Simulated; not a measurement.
# Band structure of VSi₂P₄ monolayer by spin

VSi₂P₄ monolayer, a = 3.431 Å in the plane. A PBE calculation by the program (a plane-wave cutoff of 420 eV and 18 × 18 × 1 k-points). The cell of 7 atoms carries a moment of 0.84 μB. Zero is the Fermi level, the same for both spins.

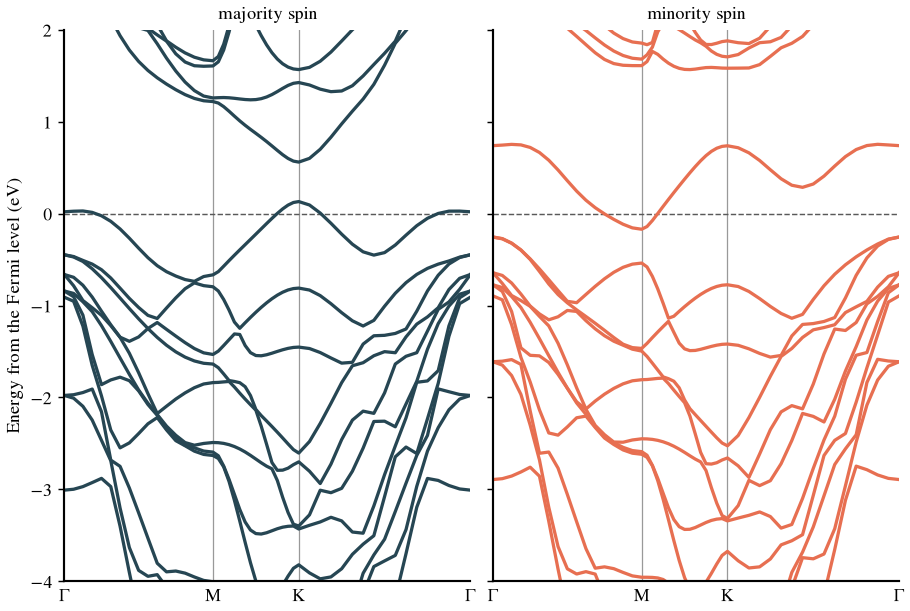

One majority band crosses the Fermi level. One minority band crosses the Fermi level. The bands are those of this one magnetic state; whether another order of the moments lies lower isn't tested here.

Measured cost: 77 s on 2 threads of Arm Neoverse V1, shared host (SCF, bands and DOS, PBE-D3(BJ), spin-polarised, VSi2P4, 7 atoms, k-mesh 18×18×1, cutoff 420 eV).
